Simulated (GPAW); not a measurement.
# A GW run on CaCl2 (1T monolayer) in GPAW, with inputs changed

Aim: change inputs of a GW run on CaCl2 (1T monolayer) and see what moves.

Method: PBE and many-body steps on it, plane waves, in GPAW 26.7.0.

**1. The structure**

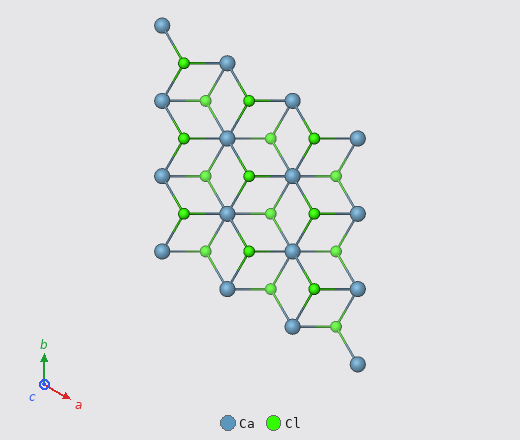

The cell as given, from above (calcium blue, chlorine green). 3×3×1 cells are drawn. Some periodic images of atoms are drawn too.

The cell holds 3 atoms: 1 Ca and 2 Cl. Cell: a = 4.131 Å, b = 4.131 Å, c = 14.200 Å, α = 90.0°, β = 90.0°, γ = 120.0°. Vacuum lies along c.

Coordinates:

```xyz
3
Lattice="4.1313 0.0000 0.0000 -2.0656 3.5778 0.0000 0.0000 0.0000 14.2000" Properties=species:S:1:pos:R:3
Ca    0.0000    0.0000    7.1000
Cl    0.0000    2.3852    8.4976
Cl    2.0656    1.1926    5.7024
```

The structure was relaxed with PBE. The runs that relaxed it are not among those shown.

**2. Base**

This step: GPAW 26.7.0; G0W0 on PBE, plane waves, PAW.

Now the one-shot GW correction: screening in the RPA, then the self-energy of the levels asked for.

run.py

```python
import json
import numpy as np
from gpaw.mpi import world
from gpaw.response.g0w0 import G0W0

gw = G0W0('full.gpw',
    filename='gw',
    kpts=[0, 1, 3, 6],
    bands=(10, 14),
    ecut=24,
    nbands=56,
    truncation='2D',
    integrate_gamma='sphere',
    q0_correction=True,
    frequencies={'type': 'nonlinear', 'domega0': 0.15, 'omega2': 15.0},
    eta=0.1,
    nblocksmax=True)
gw.calculate()
res = {mode: {k: v for k, v in r.items() if k != 'sigma_eskwn'}
       for mode, r in gw.all_results.items()}

if world.rank == 0:
    with open('result.json', 'w') as f:
        json.dump(res, f, default=lambda x: x.tolist())
```

Run with:

```bash
$ mpirun -n 8 gpaw python run.py
```

Numbers of over 12 decimals in the logs are rounded to 6 here.

Output:

```text
Using integrator: PointIntegrator
NonLinearFrequencyDescriptor(from 0.000 to 62.662 eV, 154 points)
Nonperiodic BCs:  [False False  True]
Using integrator: PointIntegrator
NonLinearFrequencyDescriptor(from 0.000 to 62.662 eV, 154 points)
Nonperiodic BCs:  [False False  True]
Applying analytical 2D correction to W:
    Evaluating Gamma point contribution to W on a 21x21x1 grid
  ___  _ _ _
 |   || | | |
 | | || | | |
 |__ ||_____|
 |___|

BZ k-points: Symmetries present (total): 12

  [... matrices ...]
36 k-points: 6 x 6 x 1 Monkhorst-Pack grid + [1/12,1/12,0.000000]
7 k-points in the irreducible part of the Brillouin zone
       k-points in crystal coordinates                weights
   0:     0.00000000    0.00000000    0.00000000          1/36
   1:     0.16666667    0.00000000    0.00000000          6/36
   2:     0.33333333   -0.16666667    0.00000000          6/36
   3:     0.33333333    0.00000000    0.00000000          6/36
   4:     0.33333333    0.33333333    0.00000000          2/36
   5:     0.50000000    0.33333333    0.00000000         12/36
   6:     0.50000000    0.50000000    0.00000000          3/36

Distributing spins, k-points and bands (1 x 4 x 4) over 1 process
Number of blocks: 8

Quasi particle states:
k-points (IBZ indices): [0, 1, 3, 6]
Band range: (10, 14)
  [... matrices ...]
Computational parameters:
Plane wave cut-off: 24 eV
Number of bands: 56
Coulomb cutoff: 2D
Broadening: 0.1 eV

fxc modes: GW
Kernel: RPA
Using full-frequency real axis integration
Summing all q:

Calculating screened Coulomb potential
2D Coulomb truncation
NonLinearFrequencyDescriptor(from 0.000 to 62.662 eV, 154 points)
Removing empty qpoint cache files...

Calculating chi0 body with:
    Ground state adapter containing:
    Number of spins: 1
    Number of kpoints: 36
    Number of irreducible kpoints: 7
    Number of completely occupied states: 12
    Number of partially occupied states: 12
    Occupied states memory: 5.652466 M / cpu

    Linear response parametrization:
    q_c: [1.3877787807814457e-17, 1.3877787807814457e-17, 0.0]
    Number of frequency points: 154
    Planewave cutoff: 24.0
    Number of bands: 56
    Number of planewaves: 65
    Broadening (eta): 0.1
    comm.size: 8
    kncomm.size: 1
    blockcomm.size: 8

    Memory estimate of potentially large arrays:
        chi0_wGG: 1.241016 M / cpu
Integrating chi0 body.

Symmetries of q_c:
    Direct symmetries (Uq -> q): 12
    Indirect symmetries (TUq -> q): 0
In total 12 allowed symmetries.

  [... matrices ...]
7 groups of equivalent kpoints. 80.555556% reduction.

Integral kind: spectral function
Integrating chi0 head and wings.

Symmetries of q_c:
    Direct symmetries (Uq -> q): 12
    Indirect symmetries (TUq -> q): 0
In total 12 allowed symmetries.

  [... matrices ...]
7 groups of equivalent kpoints. 80.555556% reduction.

Integral kind: spectral function wings

Calculating chi0 body with:
    Ground state adapter containing:
    Number of spins: 1
    Number of kpoints: 36
    Number of irreducible kpoints: 7
    Number of completely occupied states: 12
    Number of partially occupied states: 12
[... the further q-points ...]

Results:
f:      Occupation numbers
eps:     KS-eigenvalues [eV]
vxc:     KS vxc [eV]
exx:     Exact exchange [eV]
sigma:   Self-energies [eV]
dsigma:  Self-energy derivatives
Z:       Renormalization factors
qp:      QP-energies [eV]

k-point 0 (0): (0.000, 0.000, 0.000)                GW
band       f     eps     vxc     exx   sigma  dsigma       Z      qp
                                                                   GW
  10   1.000  -4.951 -16.781 -21.044   2.306  -0.208   0.828  -6.571
  11   1.000  -4.926 -15.977 -20.331   2.259  -0.211   0.826  -6.656
  12   0.000   1.256  -8.372  -4.314  -2.182  -0.145   0.874   2.895
  13   0.000   1.606 -14.384  -7.383  -2.732  -0.190   0.840   5.193

k-point 1 (1): (0.167, 0.000, 0.000)                GW
band       f     eps     vxc     exx   sigma  dsigma       Z      qp
                                                                   GW
  10   1.000  -5.062 -16.614 -20.896   2.301  -0.208   0.828  -6.702
  11   1.000  -4.823 -16.400 -20.718   2.287  -0.205   0.830  -6.508
[...]
k-point 2 (3): (0.333, 0.000, 0.000)                GW
band       f     eps     vxc     exx   sigma  dsigma       Z      qp
                                                                   GW
[...]
k-point 3 (6): (0.500, 0.500, 0.000)                GW
band       f     eps     vxc     exx   sigma  dsigma       Z      qp
                                                                   GW
[...]
11   1.000  -5.199 -16.062 -20.526   2.324  -0.213   0.824  -6.963
  12   0.000   0.990 -12.731  -6.707  -2.460  -0.171   0.854   4.035
  13   0.000   2.350 -15.106  -7.723  -2.879  -0.209   0.827   6.076
```

Elapsed: 20 s, on 8 MPI ranks of Arm Neoverse V2, shared host; peak memory 2.4 GiB.

This step gave:

- G0W0 gap on the mesh: 9.403 eV
- least direct G0W0 gap on the computed points: 9.467 eV
- Z at the valence top: 0.8299
- Z at the conduction bottom: 0.8737
- starting gap on the mesh: 5.813 eV
- k of the valence top: 0.1667, 0, 0
- k of the conduction bottom: 0, 0, 0

The gap on the mesh goes from 5.81 eV to 9.40 eV, a correction of +3.59 eV.

**3. Response cutoff of 2 eV**

run.py: that of step 2 with these lines changed.

```diff
@@ -9,4 +9,4 @@
     bands=(10, 14),
-    ecut=24,
-    nbands=56,
+    ecut=2,
+    nbands=32,
     truncation='2D',
```

Run with:

```bash
$ mpirun -n 8 gpaw python run.py
```

Output:

```text

--- the script ended with ---
AssertionError
```

The job ended after 12 s (8 MPI ranks; peak memory 1.5 GiB).

The run stopped with an error after 12 s.

The fault put into this input: response cutoff of 2 eV.

**4. The runs together**

Times are wall times on 8 MPI ranks of Arm Neoverse V2, shared host, good to a factor of about two.

| run | mesh | bands | screening cutoff (eV) | DFT gap (eV) | gap on the mesh (eV) | direct (eV) | time |
| --- | --- | --- | --- | --- | --- | --- | --- |
| base | 6×6×1 | 56 | 24 | 5.813 | 9.403 | 9.467 | 20 s |

**5. What came out**

| Property | Result |
| --- | --- |
| base | 9.403 eV |
| known limits | not at the basis limit |

Bands and cutoff are finite, so the gap is not at the basis limit. The miss can reach some tenths of an eV and take either sign; the mesh is an error of its own. These stock PAW sets were not made for GW. Mesh or cutoff lie under what a gap needs, so these runs test behaviour and cost; their gaps are not to be quoted.

[Paths, hosts, dates, memory and timing lines, banners, echoed tables and standing remarks are left out of the program output.]

[Logs are printed without paths, hosts, clocks, repeated set-up lines and the standing remarks that a program may print on its own settings, such as how far it seeks lower states.]

[Runs of the session that timed out or met a known fault of the program may be left out.]

[Hosts, paths, dates, database ids (printed as entryN), source tags and the programs' standing remarks are cut or masked in the printed files.]
